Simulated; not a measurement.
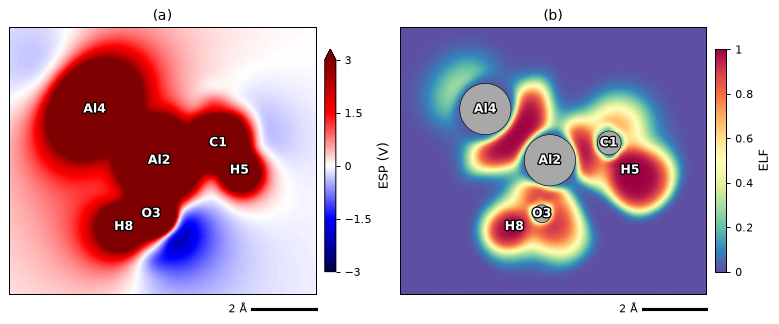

The picture shows: CH6Al2O. (a) electrostatic potential; (b) ELF on the plane of atoms Al2, O3 and H8. Grey discs cover the atomic cores in the ELF map.

Geometry: PBE0-D4/def2-TZVP.

Theory: RKS PBE0-D4/def2-TZVPP.

Input

```
crystal:
  periodic: [false, false, false]
  atoms:
    - {symbol: C, position_ang: [-1.090376, -0.148130, -1.534316]}
    - {symbol: Al, position_ang: [0.090166, -0.466816, -0.014650]}
    - {symbol: O, position_ang: [0.568234, -2.094080, 0.188120]}
    - {symbol: Al, position_ang: [0.937729, 1.356947, 1.639326]}
    - {symbol: H, position_ang: [-1.309500, -1.074460, -2.071718]}
    - {symbol: H, position_ang: [-2.040820, 0.291974, -1.214178]}
    - {symbol: H, position_ang: [-0.644024, 0.557745, -2.242951]}
    - {symbol: H, position_ang: [1.141825, -2.395380, 0.889970]}
    - {symbol: H, position_ang: [0.167709, 1.712166, 2.993261]}
    - {symbol: H, position_ang: [2.262157, 2.208734, 1.370136]}
basis:
  gaussian: {orbitals: def2-TZVPP}
hamiltonian: {xc: pbe0, dispersion: d4}
output: {orbitals: {seedname: orbitals}}
```

Command:

```sh
dft run in.yaml --threads 2 --pin off --events-out ev --progress --plain --max-ram 4352MiB
```

What do the fields say about this system?

Answer.
- The plane passes through C, Al, O and H nuclei.
- Al–O (1.71 Å): the ELF peaks at about 0.90 in the valence shell of O, 0.6 Å from its nucleus, and is about 0.45 at the midpoint.
- C–Al (1.95 Å): the ELF peaks at about 0.95 between the atoms (a polar covalent bond).
- Al–Al (2.60 Å): the ELF peaks at about 1 between the atoms (a covalent bond).
- O–H (0.96 Å): the ELF climbs to about 1 towards the hydrogen, as it does in any bond to H; a covalent bond by its length.
- C–H (1.09 Å): the ELF climbs to about 1 towards the hydrogen: a covalent bond by its length.
- The ELF also peaks beside O3, away from the bonds: lone-pair regions.
- Outside the dense part of the molecule the potential is most negative (−2.1 V) near O3.

Cost: the PBE0-D4/def2-TZVPP single point behind this (10 atoms in its input) took 3.9 s of wall time on 2 threads of Arm Neoverse V1. The host was shared with other jobs. The program was a development build.
